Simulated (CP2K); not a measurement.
# quartet CH6ClSi2: GFN1-xTB

Aim: the energy of quartet CH6ClSi2. 

The calculation is run with CP2K 2026.2.

4 further runs of the same task are left out: 4 set aside as unsound or not needed. Runs told in other sessions of the task aren't counted.

**1. The structure to begin with**

CH6ClSi2: 10 atoms, total charge 0, spin state quartet. SMILES of the parent species: `C[Si]([SiH3])Cl`. The coordinates come from a PBE0-D4/def2-TZVP relaxation. That shape belongs to the parent species and isn't relaxed for this state.

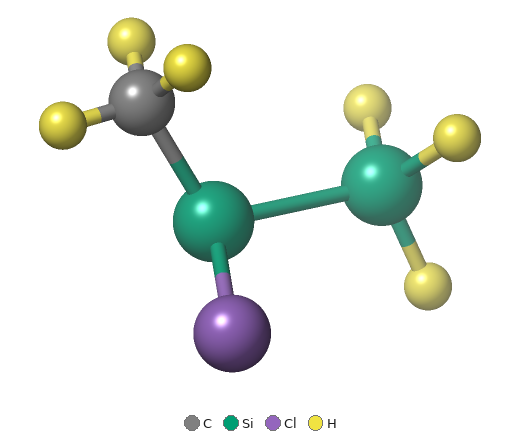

The structure, seen from a chosen angle (carbon grey, silicon teal, chlorine purple, hydrogen yellow).

**2. The energy at GFN1-xTB**

mol.inp reads:

```
&GLOBAL
 PROJECT mol
 RUN_TYPE ENERGY
 PRINT_LEVEL MEDIUM
&END GLOBAL

&FORCE_EVAL
 METHOD QS
 &DFT
  MULTIPLICITY 4
  UKS T
  &QS
   METHOD XTB
   EPS_DEFAULT 1.0E-10
   &XTB
    GFN_TYPE 1
    CHECK_ATOMIC_CHARGES F
   &END XTB
  &END QS
  &POISSON
   PERIODIC NONE
   POISSON_SOLVER ANALYTIC
  &END POISSON
  &SCF
   SCF_GUESS ATOMIC
   EPS_SCF 1.0E-06
   MAX_SCF 150
   ADDED_MOS 4
   &DIAGONALIZATION
    ALGORITHM STANDARD
   &END DIAGONALIZATION
   &MIXING
    METHOD BROYDEN_MIXING
    ALPHA 0.3
    NBUFFER 8
   &END MIXING
  &END SCF
  &PRINT
   &MOMENTS
    PERIODIC F
    REFERENCE COM
    MAX_MOMENT 1
   &END MOMENTS
   &MO ON
    ENERGIES T
    OCCUPATION_NUMBERS T
    NDIGITS 6
    &EACH
     QS_SCF 0
    &END EACH
    ADD_LAST NUMERIC
   &END MO
   &HIRSHFELD OFF
   &END HIRSHFELD
  &END PRINT
 &END DFT
 # structure
 &SUBSYS
  &CELL
   ABC 14.6 14.5 13.7
   PERIODIC NONE
  &END CELL
  &COORD
   UNIT bohr
   C     -1.5450401     2.6000742    -1.4343021
   Si    -0.7434183    -0.8454635    -1.4086019
   Si     2.3687717    -2.0293769     1.4955293
   Cl    -4.0120775    -2.8583997    -0.6236096
   H      0.1487214     3.7155795    -1.8235857
   H     -2.3120799     3.1762517     0.3962756
   H     -2.9509963     3.0086330    -2.8880684
   H      2.8166368    -4.7915896     1.2782108
   H      1.6467073    -1.4189953     4.1481378
   H      4.7398111    -0.6534673     0.8651166
  &END COORD
  &TOPOLOGY
   &CENTER_COORDINATES
   &END CENTER_COORDINATES
  &END TOPOLOGY
 &END SUBSYS
&END FORCE_EVAL
```

Command:

```sh
$ OMP_NUM_THREADS=1 cp2k.psmp mol.inp > mol.out
```

What it wrote:

```text
CP2K| version string:                                       CP2K version 2026.2
 CP2K| Input file name                                                   mol.inp

 GLOBAL| Basis set file name                                           BASIS_SET
 GLOBAL| Potential file name                                           POTENTIAL
 GLOBAL| Coordinate file name                                      __STD_INPUT__
 GLOBAL| Method name                                                        CP2K
 GLOBAL| Project name                                                        mol
 GLOBAL| Run type                                                         ENERGY
 GLOBAL| FFT library                                                       FFTW3
 GLOBAL| Diagonalization library                                       ScaLAPACK
 GLOBAL| Global print level                                               MEDIUM
 GLOBAL| Total number of message passing processes                             1
 GLOBAL| Number of threads for this process                                    1
 GLOBAL| CPU model name                                                  UNKNOWN

 CELL| Volume [angstrom^3]:                                          2900.290000
 CELL| Vector a [angstrom]:      14.600     0.000     0.000   |a| =    14.600000
 CELL| Vector b [angstrom]:       0.000    14.500     0.000   |b| =    14.500000
 CELL| Vector c [angstrom]:       0.000     0.000    13.700   |c| =    13.700000
 CELL| Angle (b,c), alpha [degree]:                                    90.000000
 CELL| Angle (a,c), beta  [degree]:                                    90.000000
 CELL| Angle (a,b), gamma [degree]:                                    90.000000
 CELL| Numerically orthorhombic:                                             YES
 CELL| Periodicity                                                          NONE

 GENERATE|  Preliminary Number of Bonds generated:                             0
 GENERATE|  Achieved consistency in connectivity generation.

 xTB| Parameter file                                             xTB1_parameters
 xTB| Basis expansion STO-NG                                                   6
 xTB| Basis expansion STO-NG for Hydrogen                                      4
 xTB| Repulsive pair potential accuracy                               0.1000E-09
 xTB| Repulsive enhancement factor                                      0.000000
 xTB| Halogen interaction potential                                            T
 xTB| Halogen interaction potential cutoff radius                         20.000
 xTB| Nonbonded interactions                                                   F
 xTB| vdW potential type:                                              DFTD3(BJ)
 xTB| D3 Dispersion: Parameter                                         dftd3.dat
 xTB| Huckel constants ks kp kd                        1.850     2.250     2.000
 xTB| Huckel constants ksp k2sh                                  2.080     2.850
 xTB| Mataga-Nishimoto exponent                                            2.000
 xTB| Repulsion potential exponent                                         1.500
 xTB| Coordination number scaling kcn(s) kcn(p) kc     0.006    -0.003    -0.005
 xTB| Electronegativity scaling                                           -0.007
 xTB| Halogen potential scaling kxr kx2                          1.300     0.440
 xTB| SCC mixer:                                                       AUTO
 xTB| tblite accuracy:                                                 1.000E+00
 xTB| tblite SCC mixer damping:                                            0.400
 xTB| tblite SCC mixer iterations:                                           250
 xTB| tblite SCC mixer memory:                                               250
 xTB| tblite SCC mixer solver:                                         GVD
 xTB| tblite SCC mixer omega0:                                         1.000E-02
 xTB| tblite SCC mixer min weight:                                     1.000E+00
 xTB| tblite SCC mixer max weight:                                     1.000E+05
 xTB| tblite SCC mixer weight factor:                                  1.000E-02

 vdW POTENTIAL|                                                   Pair Potential
 vdW POTENTIAL|          DFT-D3 (Version 3.1)
 vdW POTENTIAL|          Potential Form: S. Grimme et al, JCP 132: 154104 (2010)
 vdW POTENTIAL|          BJ Damping: S. Grimme et al, JCC 32: 1456 (2011)
 vdW POTENTIAL|          Cutoff Radius [Bohr]:                             15.00
 vdW POTENTIAL|          s6 Scaling Factor:                               1.0000
 vdW POTENTIAL|          a1 Damping Factor:                               0.6300
 vdW POTENTIAL|          s8 Scaling Factor:                               2.4000
 vdW POTENTIAL|          a2 Damping Factor:                               5.0000
 vdW POTENTIAL|          Cutoff for CN calculation:                   0.1000E-05

 ATOMIC KIND INFORMATION

  1. Atomic kind: C                                     Number of atoms:       1

     Orbital Basis Set                                             Carbon_STO-6G

       Number of orbital shell sets:                                           2
       Number of orbital shells:                                               2
       Number of primitive Cartesian functions:                               12
       Number of Cartesian basis functions:                                    4
       Number of spherical basis functions:                                    4
       Norm type:                                                              2

[... 124 lines left out ...]
  Step     Update method      Time    Convergence         Total energy    Change
[... 59 lines left out ...]
  *** SCF run converged in    57 steps ***

  Core Hamiltonian energy:                                    -13.21290456466733
  Repulsive potential energy:                                   0.10352014637164
  Electronic energy:                                            0.00243037718674
  DFTB3 3rd order energy:                                       0.00020351926589
  Dispersion energy:                                           -0.00406217933806
  Correction for halogen bonding:                               0.00000000000000

  Total energy:                                               -13.11081270118113

 MULLIKEN POPULATION ANALYSIS

 # Atom  Element  Kind  Atomic population (alpha,beta)   Net charge  Spin moment
      1   C          1           2.180134     1.914741    -0.094875     0.265393
      2   Si         2           2.645867     1.210036     0.144097     1.435831
      3   Si         2           2.372084     1.486259     0.141658     0.885825
[... 6 lines of this table left out ...]
     10   H          4           0.564708     0.507211    -0.071918     0.057497
 # Total charge and spin        14.000000    11.000000     0.000000

 TB_DIPOLE| Dipole type                                             non-periodic
 TB_DIPOLE| Ref. Point [Bohr]      12.41887376      12.89107432      11.99637375
 TB_DIPOLE| Moment [a.u.]          -0.05173023       0.57072785      -0.38125358
 TB_DIPOLE| Moment [Debye]         -0.13148513       1.45064536      -0.96904985
 TB_DIPOLE| Derivative [a.u.]       0.00000000       0.00000000       0.00000000

 MO| ALPHA EIGENVALUES AND OCCUPATION NUMBERS
 MO|
 MO|  Index      Eigenvalue [a.u.]        Eigenvalue [eV]             Occupation
 MO|      1              -0.904595             -24.615284               1.000000
 MO|      2              -0.640274             -17.422734               1.000000
 MO|      3              -0.609801             -16.593536               1.000000
[... 14 lines of this table left out ...]
 MO|     18              -0.139441              -3.794385               0.000000
 MO| Sum:                                                              14.000000
 MO| E(Fermi):           -0.218743 a.u.         -5.952309 eV
 MO| Band gap:            0.006949 a.u.          0.189083 eV

 MO| BETA EIGENVALUES AND OCCUPATION NUMBERS
 MO|
 MO|  Index      Eigenvalue [a.u.]        Eigenvalue [eV]             Occupation
 MO|      1              -0.904595             -24.615284               1.000000
 MO|      2              -0.640274             -17.422734               1.000000
 MO|      3              -0.609801             -16.593536               1.000000
[... 11 lines of this table left out ...]
 MO|     15              -0.211795              -5.763225               0.000000
 MO| Sum:                                                              11.000000
 MO| E(Fermi):           -0.457246 a.u.        -12.442293 eV
 MO| Band gap:            0.045776 a.u.          1.245636 eV

 ENERGY| Total FORCE_EVAL ( QS ) energy [hartree]            -13.110812701181128

 MEMORY| Estimated peak process memory [MiB]                                 152

 -------------------------------------------------------------------------------
 ----                             MULTIGRID INFO                            ----
 -------------------------------------------------------------------------------
 total grid count     :          4160              cutoff [a.u.]            1.00

 -------------------------------------------------------------------------------
 -                                                                             -
 -                                T I M I N G                                  -
 -                                                                             -
 -------------------------------------------------------------------------------
 SUBROUTINE                       CALLS  ASD         SELF TIME        TOTAL TIME
                                MAXIMUM       AVERAGE  MAXIMUM  AVERAGE  MAXIMUM
 CP2K                                 1  1.0    0.004    0.004    0.237    0.237
 qs_energies                          1  2.0    0.000    0.000    0.156    0.156
 scf_env_do_scf                       1  3.0    0.000    0.000    0.150    0.150
 scf_env_do_scf_inner_loop           57  4.0    0.004    0.004    0.150    0.150
 qs_scf_new_mos                      57  5.0    0.001    0.001    0.124    0.124
 qs_init_subsys                       1  2.0    0.002    0.002    0.077    0.077
 calculate_dm_sparse                116  6.0    0.000    0.000    0.072    0.072
 cp_dbcsr_plus_fm_fm_t              116  7.0    0.001    0.001    0.071    0.071
 qs_dispersion_pairpot_init           1  3.0    0.069    0.069    0.069    0.069
 dbcsr_multiply_generic             116  8.0    0.003    0.003    0.054    0.054
 eigensolver                        115  6.0    0.006    0.006    0.038    0.038
 cp_fm_syevd                        115  7.0    0.028    0.028    0.028    0.028
 make_m2s                           232  9.0    0.002    0.002    0.027    0.027
 dbcsr_complete_redistribute        347  8.3    0.010    0.010    0.017    0.017
 copy_dbcsr_to_fm                   116  6.0    0.001    0.001    0.016    0.016
 -------------------------------------------------------------------------------

 -------------------------------------------------------------------------------
```

Wall time 0.48 s (1 thread of Arm Neoverse V1, shared host).

**3. What came out**

Level: GFN1-xTB.

```
                                 quantity          value
                             total energy   -13.11081 Eh
dipole moment (from atomic charges alone)         1.75 D
       HOMO energy (highest over α and β)       -5.95 eV
                        dispersion energy  -10.67 kJ/mol
```

In words: The dipole comes from point charges on the atoms alone, without atomic dipoles, so it is partial.
